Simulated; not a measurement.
Input

```
crystal:
  lattice:
    - [2.12500024, -6.93027035, 0.0]
    - [2.12500024, 6.93027035, 0.0]
    - [0.0, 0.0, 9.99631902]
  atoms:
    - { symbol: Nb, position: [0.24833173, 0.75166827, 0.75] }
    - { symbol: Nb, position: [0.75166827, 0.24833173, 0.25] }
    - { symbol: Sn, position: [0.0, 0.0, 0.0] }
    - { symbol: Sn, position: [0.0, 0.0, 0.5] }
    - { symbol: Sb, position: [0.91420705, 0.08579295, 0.75] }
    - { symbol: Sb, position: [0.08579295, 0.91420705, 0.25] }
    - { symbol: Sb, position: [0.36843838, 0.63156162, 0.05809459] }
    - { symbol: Sb, position: [0.63156162, 0.36843838, 0.94190541] }
    - { symbol: Sb, position: [0.36843838, 0.63156162, 0.44190541] }
    - { symbol: Sb, position: [0.63156162, 0.36843838, 0.55809459] }
kpoints:
  mp_grid: { grid: [6, 6, 2] }
hamiltonian:
  xc: pbesol
scf:
  occupations: { method: fermi_dirac, width: 0.03 }
relax:
  f_tol: 0.01
  cell: {}
  max_steps: 120
output:
  write_density: true
  write_potential: true
  elf: true
  volumetric_format: npy
```

Launched as:

```sh
dft run input.yaml --threads 4 --pin off --max-ram 4608MiB --backend cpu --events-out ev --progress --plain --runs-dir out
```

Below, planes, directions and counts refer to the conventional cell (a = 3.65 Å, b = 15.09 Å, c = 9.34 Å, α = 90.00°, β = 90.00°, γ = 90.00°).

The fields are those of the run's last geometry, not of the input's.

Space group Cmcm; a cell that goes back to a database of computed crystals (as listed there, or changed since), not necessarily the ambient phase; started from the NaFeF3-63 prototype, which need not be the ambient phase.

Method: DFT, PBEsol, plane waves, PAW.

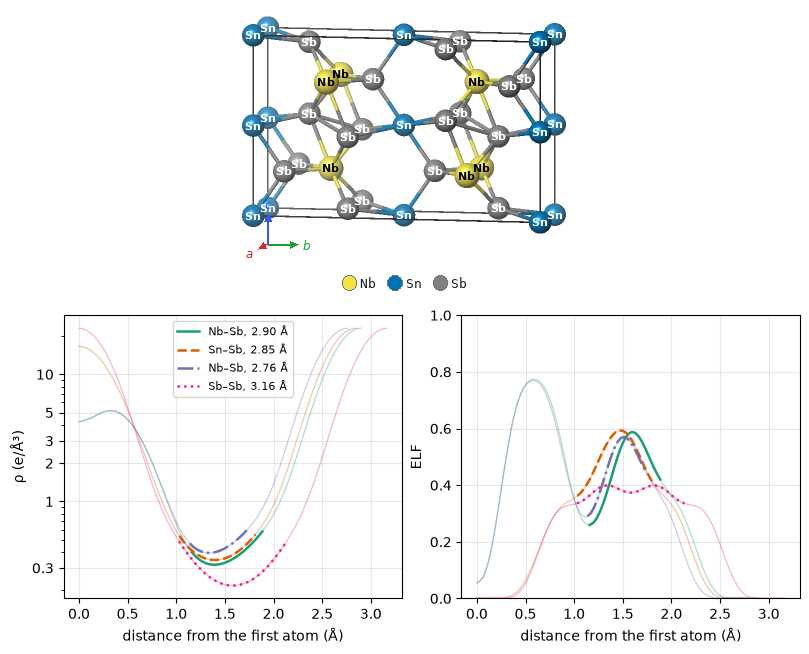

NbSnSb3. Valence electron density and ELF along straight lines between neighbouring atoms. Thin, pale parts lie inside the atomic spheres. The structure is drawn too.

In a PAW calculation such maps are meaningful between the atoms, not at the nuclei.

Q: Compare the contacts.

A: Nb–Sb (2.90 Å): ρ is about 0.32 e/Å³ halfway; the ELF is about 0.50 at the midpoint.
Sn–Sb (2.85 Å): the density is about 0.35 e/Å³ at the midpoint; the ELF reaches about 0.60 near the midpoint.
Nb–Sb (2.76 Å): the density is about 0.4 e/Å³ at the midpoint; the ELF is about 0.50 at the midpoint.
Sb–Sb (3.16 Å): the density is about 0.22 e/Å³ at the midpoint; the ELF is about 0.35 at the midpoint.

Cost: the PBEsol relaxation behind this (10 atoms in its input) took 2 min on 4 threads of Arm Neoverse V1, with a peak memory of 1.3 GiB. The host was shared, and the program was a development build.
